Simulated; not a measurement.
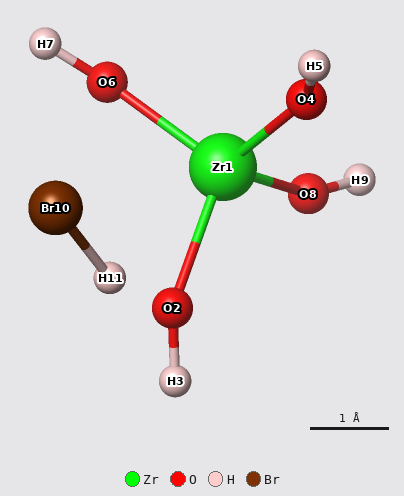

Figure 1. The starting structure (ball-and-stick view, seen at a tilt; atoms are numbered from 1 in the order of the input). Sticks mark near contacts.

## ZrH5BrO4: molecular dynamics (part 1 of 5)

System: ZrH5BrO4.
Method: RKS PBE/def2-SVP.

It belongs to a series of runs on one base structure; here: dynamics from the highest image of the converged band. Figures and captions count atoms from 1; the log counts them from 0 in places.

Input file:
```yaml
crystal:
  periodic: [false, false, false]
  atoms:
    - { symbol: Zr, position_ang: [-0.213148, -0.256204, 0.103031] }
    - { symbol: O, position_ang: [-0.039951, 0.179705, 2.091657] }
    - { symbol: H, position_ang: [-0.341839, -0.137785, 2.959183] }
    - { symbol: O, position_ang: [1.524239, -0.57433, -0.679319] }
    - { symbol: H, position_ang: [2.397778, -0.268035, -0.963605] }
    - { symbol: O, position_ang: [-1.187481, 1.136992, -0.818621] }
    - { symbol: H, position_ang: [-1.236456, 2.051064, -1.135132] }
    - { symbol: O, position_ang: [-1.249705, -1.8825, -0.01266] }
    - { symbol: H, position_ang: [-1.608583, -2.686199, -0.413326] }
    - { symbol: Br, position_ang: [1.53921, 2.608993, 1.467183] }
    - { symbol: H, position_ang: [0.738138, 1.4027, 2.044709] }
basis:
  gaussian: { orbitals: def2-SVP }
hamiltonian:
  xc: pbe
md:
  timestep: 0.5
  n_steps: 200
  ensemble: nve
  temperature: 300.0
  initial_velocities: maxwell_boltzmann
  seed: 12009
```

Command:
```bash
dft run input.yaml --threads 4 --pin off --max-ram 5120MiB --backend cpu --events-out ev --progress --plain --runs-dir out
```

The program's output:
```
Engine: dft, aarch64-unknown-linux-gnu
Functional definition: PBE
  parameter kappa = 0.804
  parameter beta = 0.06672455060314922
  exchange = pbe_x(kappa = kappa, mu = beta*pi^2/3)
  correlation = pbe_c(beta = beta)
1485 factors; their error is unknown
mean field evaluation 1: about -79547.7772 eV, gradient 1.1e2 eV
mean field evaluation 2: about -79360.7674 eV, gradient 3.1e2 eV
mean field evaluation 4: about -79568.2559 eV, gradient 3.1e1 eV
mean field evaluation 8: about -79570.1806 eV, gradient 5.4e-1 eV
mean field evaluation 16: about -79570.1032 eV, gradient 7.1e-4 eV
mean field -79570.10315719 eV, -2924.1473564738 hartree, gradient 4.4e-5 eV, S^2 0.000000; 0 other end points of the search recorded, 0 dependent functions left out
the calculation of the forces begins
reference -79570.10324416 eV, -2924.1473596696 hartree; 42, 42 occupied and 102, 102 virtual orbitals, 1485 factors
md step     0: t =     0.00 fs  T =   300.0 K  F+E_penalty+E_count = -79570.10315719 eV  E_kin = 0.349002 eV  conserved = -79569.75415520 eV  (31 SCF iters)
these checks for a lower state are left out or cut short: starts, cluster_reference, orbital_swaps, neighbouring_geometries, increment
1485 factors; their error is unknown
mean field -79570.08877040 eV, -2924.1468277689 hartree, gradient 1.8e-5 eV, S^2 0.000000; 0 other end points of the search recorded, 0 dependent functions left out
the calculation of the forces begins
reference -79570.08885741 eV, -2924.1468309664 hartree; 42, 42 occupied and 102, 102 virtual orbitals, 1485 factors
md step     1: t =     0.50 fs  T =   288.2 K  F+E_penalty+E_count = -79570.08877040 eV  E_kin = 0.335246 eV  conserved = -79569.75352478 eV  (30 SCF iters)
[... from here on the SCF iterations and repeated set-up lines of each step are left out, up to the last step ...]
md step     2: t =     1.00 fs  T =   258.6 K  F+E_penalty+E_count = -79570.05330700 eV  E_kin = 0.300865 eV  conserved = -79569.75244160 eV  (30 SCF iters)
md step     3: t =     1.50 fs  T =   225.0 K  F+E_penalty+E_count = -79570.01310910 eV  E_kin = 0.261700 eV  conserved = -79569.75140927 eV  (30 SCF iters)
md step     4: t =     2.00 fs  T =   200.6 K  F+E_penalty+E_count = -79569.98418728 eV  E_kin = 0.233413 eV  conserved = -79569.75077397 eV  (30 SCF iters)
md step     5: t =     2.50 fs  T =   194.1 K  F+E_penalty+E_count = -79569.97653712 eV  E_kin = 0.225837 eV  conserved = -79569.75070037 eV  (30 SCF iters)
md step     6: t =     3.00 fs  T =   206.4 K  F+E_penalty+E_count = -79569.99131692 eV  E_kin = 0.240115 eV  conserved = -79569.75120160 eV  (30 SCF iters)
md step     7: t =     3.50 fs  T =   230.8 K  F+E_penalty+E_count = -79570.02061375 eV  E_kin = 0.268470 eV  conserved = -79569.75214396 eV  (30 SCF iters)
md step     8: t =     4.00 fs  T =   254.9 K  F+E_penalty+E_count = -79570.04972454 eV  E_kin = 0.296499 eV  conserved = -79569.75322600 eV  (30 SCF iters)
md step     9: t =     4.50 fs  T =   264.9 K  F+E_penalty+E_count = -79570.06216328 eV  E_kin = 0.308183 eV  conserved = -79569.75398078 eV  (30 SCF iters)
md step    10: t =     5.00 fs  T =   252.0 K  F+E_penalty+E_count = -79570.04706205 eV  E_kin = 0.293149 eV  conserved = -79569.75391266 eV  (29 SCF iters)
md step    11: t =     5.50 fs  T =   218.1 K  F+E_penalty+E_count = -79570.00655406 eV  E_kin = 0.253716 eV  conserved = -79569.75283773 eV  (30 SCF iters)
md step    12: t =     6.00 fs  T =   177.7 K  F+E_penalty+E_count = -79569.95795042 eV  E_kin = 0.206704 eV  conserved = -79569.75124622 eV  (31 SCF iters)
md step    13: t =     6.50 fs  T =   150.9 K  F+E_penalty+E_count = -79569.92577957 eV  E_kin = 0.175585 eV  conserved = -79569.75019407 eV  (29 SCF iters)
md step    14: t =     7.00 fs  T =   150.8 K  F+E_penalty+E_count = -79569.92596505 eV  E_kin = 0.175480 eV  conserved = -79569.75048511 eV  (30 SCF iters)
md step    15: t =     7.50 fs  T =   173.8 K  F+E_penalty+E_count = -79569.95412154 eV  E_kin = 0.202235 eV  conserved = -79569.75188679 eV  (30 SCF iters)
md step    16: t =     8.00 fs  T =   202.5 K  F+E_penalty+E_count = -79569.98892535 eV  E_kin = 0.235564 eV  conserved = -79569.75336141 eV  (30 SCF iters)
md step    17: t =     8.50 fs  T =   217.8 K  F+E_penalty+E_count = -79570.00734741 eV  E_kin = 0.253331 eV  conserved = -79569.75401660 eV  (30 SCF iters)
md step    18: t =     9.00 fs  T =   210.3 K  F+E_penalty+E_count = -79569.99829949 eV  E_kin = 0.244627 eV  conserved = -79569.75367213 eV  (30 SCF iters)
md step    19: t =     9.50 fs  T =   183.4 K  F+E_penalty+E_count = -79569.96604030 eV  E_kin = 0.213338 eV  conserved = -79569.75270251 eV  (31 SCF iters)
md step    20: t =    10.00 fs  T =   149.0 K  F+E_penalty+E_count = -79569.92495691 eV  E_kin = 0.173331 eV  conserved = -79569.75162604 eV  (32 SCF iters)
md step    21: t =    10.50 fs  T =   121.0 K  F+E_penalty+E_count = -79569.89162179 eV  E_kin = 0.140778 eV  conserved = -79569.75084381 eV  (31 SCF iters)
md step    22: t =    11.00 fs  T =   109.8 K  F+E_penalty+E_count = -79569.87830514 eV  E_kin = 0.127730 eV  conserved = -79569.75057508 eV  (30 SCF iters)
md step    23: t =    11.50 fs  T =   119.0 K  F+E_penalty+E_count = -79569.88926153 eV  E_kin = 0.138381 eV  conserved = -79569.75088082 eV  (31 SCF iters)
md step    24: t =    12.00 fs  T =   144.4 K  F+E_penalty+E_count = -79569.91965901 eV  E_kin = 0.167977 eV  conserved = -79569.75168228 eV  (31 SCF iters)
md step    25: t =    12.50 fs  T =   175.5 K  F+E_penalty+E_count = -79569.95692954 eV  E_kin = 0.204182 eV  conserved = -79569.75274734 eV  (30 SCF iters)
md step    26: t =    13.00 fs  T =   198.6 K  F+E_penalty+E_count = -79569.98467385 eV  E_kin = 0.230998 eV  conserved = -79569.75367605 eV  (30 SCF iters)
md step    27: t =    13.50 fs  T =   202.1 K  F+E_penalty+E_count = -79569.98912030 eV  E_kin = 0.235149 eV  conserved = -79569.75397174 eV  (30 SCF iters)
md step    28: t =    14.00 fs  T =   183.5 K  F+E_penalty+E_count = -79569.96672369 eV  E_kin = 0.213428 eV  conserved = -79569.75329592 eV  (30 SCF iters)
md step    29: t =    14.50 fs  T =   152.2 K  F+E_penalty+E_count = -79569.92886002 eV  E_kin = 0.177013 eV  conserved = -79569.75184675 eV  (31 SCF iters)
md step    30: t =    15.00 fs  T =   127.0 K  F+E_penalty+E_count = -79569.89818376 eV  E_kin = 0.147694 eV  conserved = -79569.75049005 eV  (30 SCF iters)
md step    31: t =    15.50 fs  T =   124.8 K  F+E_penalty+E_count = -79569.89536563 eV  E_kin = 0.145145 eV  conserved = -79569.75022015 eV  (30 SCF iters)
md step    32: t =    16.00 fs  T =   148.9 K  F+E_penalty+E_count = -79569.92447144 eV  E_kin = 0.173213 eV  conserved = -79569.75125882 eV  (30 SCF iters)
md step    33: t =    16.50 fs  T =   186.5 K  F+E_penalty+E_count = -79569.96976211 eV  E_kin = 0.216940 eV  conserved = -79569.75282218 eV  (30 SCF iters)
md step    34: t =    17.00 fs  T =   217.7 K  F+E_penalty+E_count = -79570.00712705 eV  E_kin = 0.253255 eV  conserved = -79569.75387191 eV  (30 SCF iters)
md step    35: t =    17.50 fs  T =   228.4 K  F+E_penalty+E_count = -79570.01962782 eV  E_kin = 0.265702 eV  conserved = -79569.75392576 eV  (30 SCF iters)
md step    36: t =    18.00 fs  T =   216.7 K  F+E_penalty+E_count = -79570.00531637 eV  E_kin = 0.252144 eV  conserved = -79569.75317277 eV  (30 SCF iters)
md step    37: t =    18.50 fs  T =   191.6 K  F+E_penalty+E_count = -79569.97499185 eV  E_kin = 0.222885 eV  conserved = -79569.75210711 eV  (30 SCF iters)
md step    38: t =    19.00 fs  T =   166.5 K  F+E_penalty+E_count = -79569.94484426 eV  E_kin = 0.193657 eV  conserved = -79569.75118769 eV  (30 SCF iters)
md step    39: t =    19.50 fs  T =   153.4 K  F+E_penalty+E_count = -79569.92918786 eV  E_kin = 0.178484 eV  conserved = -79569.75070385 eV  (30 SCF iters)
md step    40: t =    20.00 fs  T =   158.9 K  F+E_penalty+E_count = -79569.93565755 eV  E_kin = 0.184883 eV  conserved = -79569.75077482 eV  (30 SCF iters)
md step    41: t =    20.50 fs  T =   182.0 K  F+E_penalty+E_count = -79569.96314017 eV  E_kin = 0.211762 eV  conserved = -79569.75137863 eV  (31 SCF iters)
md step    42: t =    21.00 fs  T =   214.7 K  F+E_penalty+E_count = -79570.00213800 eV  E_kin = 0.249786 eV  conserved = -79569.75235250 eV  (33 SCF iters)
md step    43: t =    21.50 fs  T =   244.3 K  F+E_penalty+E_count = -79570.03753241 eV  E_kin = 0.284158 eV  conserved = -79569.75337432 eV  (30 SCF iters)
md step    44: t =    22.00 fs  T =   257.8 K  F+E_penalty+E_count = -79570.05387678 eV  E_kin = 0.299890 eV  conserved = -79569.75398648 eV  (30 SCF iters)
md step    45: t =    22.50 fs  T =   248.3 K  F+E_penalty+E_count = -79570.04257752 eV  E_kin = 0.288819 eV  conserved = -79569.75375815 eV  (30 SCF iters)
md step    46: t =    23.00 fs  T =   219.7 K  F+E_penalty+E_count = -79570.00822667 eV  E_kin = 0.255611 eV  conserved = -79569.75261521 eV  (30 SCF iters)
md step    47: t =    23.50 fs  T =   187.4 K  F+E_penalty+E_count = -79569.96913038 eV  E_kin = 0.218008 eV  conserved = -79569.75112274 eV  (29 SCF iters)
md step    48: t =    24.00 fs  T =   170.2 K  F+E_penalty+E_count = -79569.94830205 eV  E_kin = 0.198019 eV  conserved = -79569.75028278 eV  (30 SCF iters)
md step    49: t =    24.50 fs  T =   178.6 K  F+E_penalty+E_count = -79569.95848274 eV  E_kin = 0.207742 eV  conserved = -79569.75074077 eV  (30 SCF iters)
md step    50: t =    25.00 fs  T =   206.8 K  F+E_penalty+E_count = -79569.99274558 eV  E_kin = 0.240593 eV  conserved = -79569.75215294 eV  (31 SCF iters)
md step    51: t =    25.50 fs  T =   237.3 K  F+E_penalty+E_count = -79570.02951730 eV  E_kin = 0.276008 eV  conserved = -79569.75350910 eV  (31 SCF iters)
md step    52: t =    26.00 fs  T =   252.3 K  F+E_penalty+E_count = -79570.04748276 eV  E_kin = 0.293461 eV  conserved = -79569.75402176 eV  (30 SCF iters)
md step    53: t =    26.50 fs  T =   244.2 K  F+E_penalty+E_count = -79570.03771395 eV  E_kin = 0.284123 eV  conserved = -79569.75359133 eV  (30 SCF iters)
md step    54: t =    27.00 fs  T =   217.7 K  F+E_penalty+E_count = -79570.00583185 eV  E_kin = 0.253220 eV  conserved = -79569.75261172 eV  (30 SCF iters)
md step    55: t =    27.50 fs  T =   184.7 K  F+E_penalty+E_count = -79569.96642297 eV  E_kin = 0.214842 eV  conserved = -79569.75158065 eV  (30 SCF iters)
md step    56: t =    28.00 fs  T =   158.6 K  F+E_penalty+E_count = -79569.93536444 eV  E_kin = 0.184495 eV  conserved = -79569.75086931 eV  (30 SCF iters)
md step    57: t =    28.50 fs  T =   148.8 K  F+E_penalty+E_count = -79569.92380595 eV  E_kin = 0.173136 eV  conserved = -79569.75066993 eV  (30 SCF iters)
md step    58: t =    29.00 fs  T =   158.1 K  F+E_penalty+E_count = -79569.93489644 eV  E_kin = 0.183873 eV  conserved = -79569.75102304 eV  (32 SCF iters)
md step    59: t =    29.50 fs  T =   181.6 K  F+E_penalty+E_count = -79569.96306829 eV  E_kin = 0.211236 eV  conserved = -79569.75183227 eV  (30 SCF iters)
md step    60: t =    30.00 fs  T =   208.7 K  F+E_penalty+E_count = -79569.99567519 eV  E_kin = 0.242822 eV  conserved = -79569.75285310 eV  (30 SCF iters)
md step    61: t =    30.50 fs  T =   226.4 K  F+E_penalty+E_count = -79570.01706403 eV  E_kin = 0.263372 eV  conserved = -79569.75369192 eV  (30 SCF iters)
md step    62: t =    31.00 fs  T =   224.4 K  F+E_penalty+E_count = -79570.01489758 eV  E_kin = 0.261007 eV  conserved = -79569.75389088 eV  (30 SCF iters)
md step    63: t =    31.50 fs  T =   201.1 K  F+E_penalty+E_count = -79569.98712503 eV  E_kin = 0.233948 eV  conserved = -79569.75317676 eV  (30 SCF iters)
md step    64: t =    32.00 fs  T =   166.7 K  F+E_penalty+E_count = -79569.94570119 eV  E_kin = 0.193912 eV  conserved = -79569.75178917 eV  (33 SCF iters)
md step    65: t =    32.50 fs  T =   139.1 K  F+E_penalty+E_count = -79569.91237573 eV  E_kin = 0.161824 eV  conserved = -79569.75055209 eV  (30 SCF iters)
md step    66: t =    33.00 fs  T =   133.8 K  F+E_penalty+E_count = -79569.90605986 eV  E_kin = 0.155699 eV  conserved = -79569.75036109 eV  (29 SCF iters)
md step    67: t =    33.50 fs  T =   153.2 K  F+E_penalty+E_count = -79569.92962942 eV  E_kin = 0.178246 eV  conserved = -79569.75138386 eV  (30 SCF iters)
md step    68: t =    34.00 fs  T =   184.5 K  F+E_penalty+E_count = -79569.96752866 eV  E_kin = 0.214659 eV  conserved = -79569.75287007 eV  (30 SCF iters)
md step    69: t =    34.50 fs  T =   208.8 K  F+E_penalty+E_count = -79569.99677319 eV  E_kin = 0.242931 eV  conserved = -79569.75384249 eV  (30 SCF iters)
md step    70: t =    35.00 fs  T =   213.0 K  F+E_penalty+E_count = -79570.00160791 eV  E_kin = 0.247756 eV  conserved = -79569.75385164 eV  (29 SCF iters)
md step    71: t =    35.50 fs  T =   195.7 K  F+E_penalty+E_count = -79569.98079721 eV  E_kin = 0.227709 eV  conserved = -79569.75308870 eV  (30 SCF iters)
md step    72: t =    36.00 fs  T =   166.1 K  F+E_penalty+E_count = -79569.94530416 eV  E_kin = 0.193266 eV  conserved = -79569.75203859 eV  (30 SCF iters)
md step    73: t =    36.50 fs  T =   137.5 K  F+E_penalty+E_count = -79569.91106616 eV  E_kin = 0.159917 eV  conserved = -79569.75114876 eV  (30 SCF iters)
md step    74: t =    37.00 fs  T =   121.4 K  F+E_penalty+E_count = -79569.89191141 eV  E_kin = 0.141214 eV  conserved = -79569.75069769 eV  (30 SCF iters)
md step    75: t =    37.50 fs  T =   123.9 K  F+E_penalty+E_count = -79569.89493937 eV  E_kin = 0.144146 eV  conserved = -79569.75079348 eV  (31 SCF iters)
md step    76: t =    38.00 fs  T =   143.8 K  F+E_penalty+E_count = -79569.91864141 eV  E_kin = 0.167239 eV  conserved = -79569.75140194 eV  (30 SCF iters)
md step    77: t =    38.50 fs  T =   172.9 K  F+E_penalty+E_count = -79569.95346284 eV  E_kin = 0.201114 eV  conserved = -79569.75234922 eV  (30 SCF iters)
md step    78: t =    39.00 fs  T =   198.9 K  F+E_penalty+E_count = -79569.98472982 eV  E_kin = 0.231419 eV  conserved = -79569.75331122 eV  (30 SCF iters)
md step    79: t =    39.50 fs  T =   209.8 K  F+E_penalty+E_count = -79569.99793872 eV  E_kin = 0.244087 eV  conserved = -79569.75385149 eV  (30 SCF iters)
md step    80: t =    40.00 fs  T =   199.4 K  F+E_penalty+E_count = -79569.98558334 eV  E_kin = 0.231998 eV  conserved = -79569.75358577 eV  (31 SCF iters)
md step    81: t =    40.50 fs  T =   172.2 K  F+E_penalty+E_count = -79569.95278325 eV  E_kin = 0.200301 eV  conserved = -79569.75248201 eV  (30 SCF iters)
md step    82: t =    41.00 fs  T =   142.8 K  F+E_penalty+E_count = -79569.91722580 eV  E_kin = 0.166135 eV  conserved = -79569.75109036 eV  (30 SCF iters)
md step    83: t =    41.50 fs  T =   129.0 K  F+E_penalty+E_count = -79569.90041813 eV  E_kin = 0.150083 eV  conserved = -79569.75033535 eV  (30 SCF iters)
md step    84: t =    42.00 fs  T =   140.1 K  F+E_penalty+E_count = -79569.91382662 eV  E_kin = 0.163026 eV  conserved = -79569.75080056 eV  (30 SCF iters)
md step    85: t =    42.50 fs  T =   170.4 K  F+E_penalty+E_count = -79569.95036562 eV  E_kin = 0.198205 eV  conserved = -79569.75216031 eV  (30 SCF iters)
md step    86: t =    43.00 fs  T =   202.7 K  F+E_penalty+E_count = -79569.98921265 eV  E_kin = 0.235753 eV  conserved = -79569.75345973 eV  (31 SCF iters)
md step    87: t =    43.50 fs  T =   220.0 K  F+E_penalty+E_count = -79570.00992579 eV  E_kin = 0.255982 eV  conserved = -79569.75394354 eV  (30 SCF iters)
md step    88: t =    44.00 fs  T =   215.4 K  F+E_penalty+E_count = -79570.00406123 eV  E_kin = 0.250548 eV  conserved = -79569.75351327 eV  (31 SCF iters)
md step    89: t =    44.50 fs  T =   193.2 K  F+E_penalty+E_count = -79569.97726858 eV  E_kin = 0.224715 eV  conserved = -79569.75255400 eV  (31 SCF iters)
md step    90: t =    45.00 fs  T =   165.3 K  F+E_penalty+E_count = -79569.94382740 eV  E_kin = 0.192273 eV  conserved = -79569.75155473 eV  (30 SCF iters)
md step    91: t =    45.50 fs  T =   144.6 K  F+E_penalty+E_count = -79569.91911573 eV  E_kin = 0.168238 eV  conserved = -79569.75087818 eV  (29 SCF iters)
md step    92: t =    46.00 fs  T =   140.1 K  F+E_penalty+E_count = -79569.91373410 eV  E_kin = 0.163026 eV  conserved = -79569.75070807 eV  (30 SCF iters)
md step    93: t =    46.50 fs  T =   154.1 K  F+E_penalty+E_count = -79569.93037708 eV  E_kin = 0.179301 eV  conserved = -79569.75107581 eV  (30 SCF iters)
md step    94: t =    47.00 fs  T =   181.7 K  F+E_penalty+E_count = -79569.96326166 eV  E_kin = 0.211384 eV  conserved = -79569.75187766 eV  (30 SCF iters)
md step    95: t =    47.50 fs  T =   212.3 K  F+E_penalty+E_count = -79569.99987276 eV  E_kin = 0.247005 eV  conserved = -79569.75286758 eV  (30 SCF iters)
md step    96: t =    48.00 fs  T =   233.3 K  F+E_penalty+E_count = -79570.02503642 eV  E_kin = 0.271373 eV  conserved = -79569.75366389 eV  (30 SCF iters)
md step    97: t =    48.50 fs  T =   234.8 K  F+E_penalty+E_count = -79570.02704193 eV  E_kin = 0.273207 eV  conserved = -79569.75383513 eV  (30 SCF iters)
md step    98: t =    49.00 fs  T =   215.8 K  F+E_penalty+E_count = -79570.00420477 eV  E_kin = 0.251069 eV  conserved = -79569.75313567 eV  (30 SCF iters)
md step    99: t =    49.50 fs  T =   186.0 K  F+E_penalty+E_count = -79569.96819560 eV  E_kin = 0.216391 eV  conserved = -79569.75180469 eV  (30 SCF iters)
md step   100: t =    50.00 fs  T =   162.7 K  F+E_penalty+E_count = -79569.93987115 eV  E_kin = 0.189246 eV  conserved = -79569.75062539 eV  (30 SCF iters)
md step   101: t =    50.50 fs  T =   160.6 K  F+E_penalty+E_count = -79569.93725048 eV  E_kin = 0.186802 eV  conserved = -79569.75044812 eV  (30 SCF iters)
md step   102: t =    51.00 fs  T =   181.8 K  F+E_penalty+E_count = -79569.96297103 eV  E_kin = 0.211532 eV  conserved = -79569.75143924 eV  (32 SCF iters)
md step   103: t =    51.50 fs  T =   214.1 K  F+E_penalty+E_count = -79570.00193223 eV  E_kin = 0.249049 eV  conserved = -79569.75288334 eV  (31 SCF iters)
md step   104: t =    52.00 fs  T =   238.9 K  F+E_penalty+E_count = -79570.03180056 eV  E_kin = 0.277967 eV  conserved = -79569.75383348 eV  (32 SCF iters)
md step   105: t =    52.50 fs  T =   243.6 K  F+E_penalty+E_count = -79570.03720325 eV  E_kin = 0.283357 eV  conserved = -79569.75384584 eV  (32 SCF iters)
md step   106: t =    53.00 fs  T =   226.8 K  F+E_penalty+E_count = -79570.01689805 eV  E_kin = 0.263796 eV  conserved = -79569.75310229 eV  (32 SCF iters)
md step   107: t =    53.50 fs  T =   197.3 K  F+E_penalty+E_count = -79569.98157703 eV  E_kin = 0.229502 eV  conserved = -79569.75207509 eV  (33 SCF iters)
md step   108: t =    54.00 fs  T =   168.2 K  F+E_penalty+E_count = -79569.94683717 eV  E_kin = 0.195635 eV  conserved = -79569.75120194 eV  (31 SCF iters)
md step   109: t =    54.50 fs  T =   150.9 K  F+E_penalty+E_count = -79569.92626262 eV  E_kin = 0.175508 eV  conserved = -79569.75075431 eV  (32 SCF iters)
md step   110: t =    55.00 fs  T =   151.4 K  F+E_penalty+E_count = -79569.92691297 eV  E_kin = 0.176074 eV  conserved = -79569.75083884 eV  (32 SCF iters)
md step   111: t =    55.50 fs  T =   168.5 K  F+E_penalty+E_count = -79569.94747030 eV  E_kin = 0.196045 eV  conserved = -79569.75142512 eV  (32 SCF iters)
md step   112: t =    56.00 fs  T =   194.6 K  F+E_penalty+E_count = -79569.97873232 eV  E_kin = 0.226382 eV  conserved = -79569.75235011 eV  (32 SCF iters)
```

Time and hardware: the PBE/def2-SVP dynamics run behind this (11 atoms in its input) needed 7.9 min (wall time) on 4 threads of Arm Neoverse V1, with a peak memory of 0.22 GiB. The host was shared, and the program was a development build.
